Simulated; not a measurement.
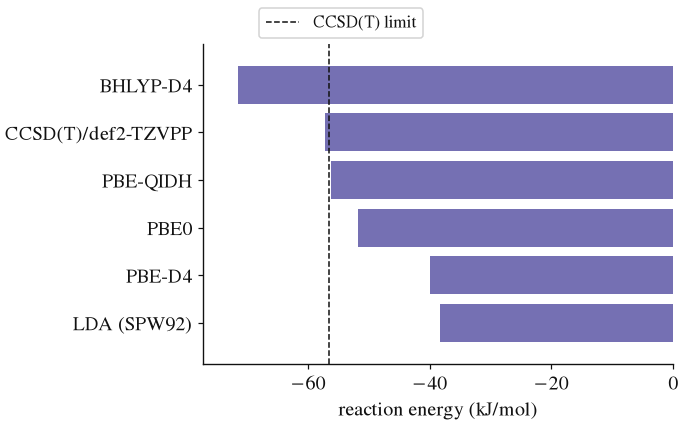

Electronic reaction energy of CH₄OSn ([CH3][Sn][OH]) [singlet] + AlSiH₅SO (O[SiH]([AlH2])S) → CH₄SSn ([CH3][Sn][SH]) [singlet] + AlSiH₅O₂ (O[SiH](O)[AlH2]) (SMILES in brackets) at several levels (functionals in def2-TZVPP unless a basis is named), isolated molecules at PBE0-D4 triple-zeta geometries, minima by their frequencies, no zero-point or thermal terms. The line is frozen-core CCSD(T) at the basis limit (MP2 extrapolated from triple and quadruple zeta, plus CCSD(T) less MP2 in a smaller set). PBE-QIDH holds a correlation term that converges slowly with the basis, so part of the distance to the limit is basis error. No dispersion term is added to PBE-QIDH and PBE0. The distance of CCSD(T)/def2-TZVPP to the limit includes basis error. Core potentials past Kr.

> Which level comes closest to the line (CCSD(T) limit), and which misses most?

Closest PBE-QIDH (−56.3 kJ/mol), against −56.6 kJ/mol; farthest LDA (SPW92) (−38.4 kJ/mol).

> Give the values.

```
             level  kJ/mol  less CCSD(T) limit
          BHLYP-D4   −71.6               −15.1
CCSD(T)/def2-TZVPP   −57.3                −0.7
          PBE-QIDH   −56.3                 0.3
              PBE0   −51.8                 4.8
            PBE-D4   −39.9                16.6
       LDA (SPW92)   −38.4                18.2
     CCSD(T) limit   −56.6                 0.0
```

Caveats: outer-core shells are correlated without core-valence functions, which makes the correlated values less sure; spin-orbit coupling is left out, and with Sn it can shift these values.
